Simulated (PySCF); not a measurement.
# Run report: Si4, frequency calculation

System: Si4, multiplicity 3.
Method: UKS-based PBE0, Si def2-TZVP; non-relativistic Hamiltonian; density fitting (PySCF 2.14.0).

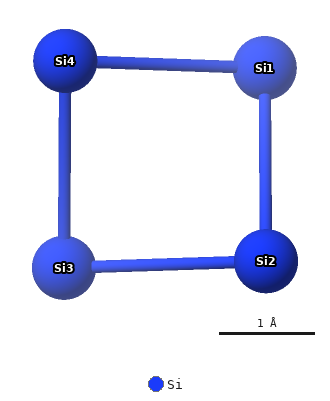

The structure (ball-and-stick view, seen on its broad side; atoms are numbered from 1 in the order of the input).

Results in brief:

```csv
quantity,value
outcome,converged
total energy,−1157.412485 hartree
⟨S²⟩,2.044
zero-point energy,0.004744 hartree
dipole moment,0.00 D
"wavenumbers, lowest and highest",179 and 495 cm⁻¹
hardware,"4 threads of Arm Neoverse V2, 24 GiB of memory available, shared host"
wall time,39 s (CPU time 2.2 min)
peak memory,1.5 GiB
```

Input:
```python
from pyscf import gto, scf, dft
mol = gto.M(atom='''
Si     1.056674     1.056674     0.413762
Si    -1.056674     1.056674    -0.413762
Si    -1.056674    -1.056674     0.413762
Si     1.056674    -1.056674    -0.413762''',
    basis={'Si': 'def2-TZVP'},
    charge=0, spin=2)
mf = dft.UKS(mol, xc='PBE0')
mf.grids.atom_grid = (75, 302)
aux = {'Si': 'def2-universal-JKFIT'}
mf = mf.density_fit(auxbasis=aux)
mf.conv_tol = 1e-09
mf.diis_space = 10
mf.max_cycle = 60
mf.verbose = 4
mf.kernel()
```

The script is an equivalent of the set-up of the self-consistent field. The run itself was carried out by a driver, which started from the orbitals of the step before it where there was one and computed the further properties.

Launched with:
```bash
OMP_NUM_THREADS=4 python axn.py task.json out
```

Output:
```
init E= -1157.41248512575
  alpha nocc = 29  HOMO = -0.226614900523955  LUMO = -0.0707651327466134
  beta  nocc = 27  HOMO = -0.246270105143572  LUMO = -0.136219753767204
  HOMO = -0.226614900524  LUMO = -0.136219753767  gap/eV = 2.45978
cycle= 1 E= -1157.41248512574  delta_E= 1.25e-11  |g|= 4.19e-06  |ddm|= 6.67e-06
  alpha nocc = 29  HOMO = -0.22661494338108  LUMO = -0.0707653119944241
  beta  nocc = 27  HOMO = -0.246270223295966  LUMO = -0.136219904486386
  HOMO = -0.226614943381  LUMO = -0.136219904486  gap/eV = 2.45977
Extra cycle  E= -1157.41248512566  delta_E= 7.62e-11  |g|= 1e-05  |ddm|= 1.53e-05
converged SCF energy = -1157.41248512566  <S^2> = 2.0442752  2S+1 = 3.029373
```

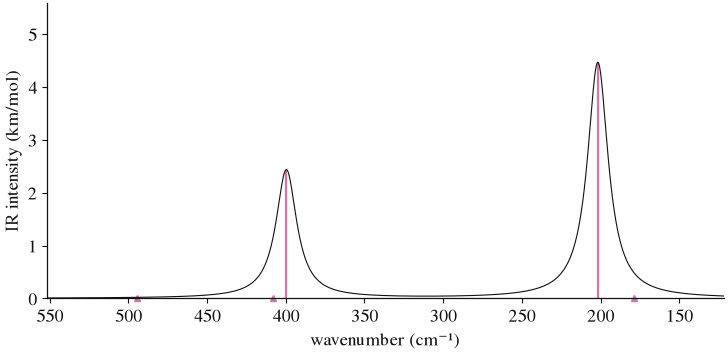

Harmonic infrared spectrum, unscaled: sticks (degenerate modes added up, dark ones marked on the axis) with a Lorentzian envelope of 16 cm⁻¹ full width, scaled to the tallest stick. 6 modes from 179 to 495 cm⁻¹, none imaginary. The strongest line is at 202 cm⁻¹ (4.5 km/mol). All modes, in cm⁻¹ (km/mol): 179 (0.0), 202 (4.5), 400 (1.2), 400 (1.2), 408 (0.0), 495 (0.0).
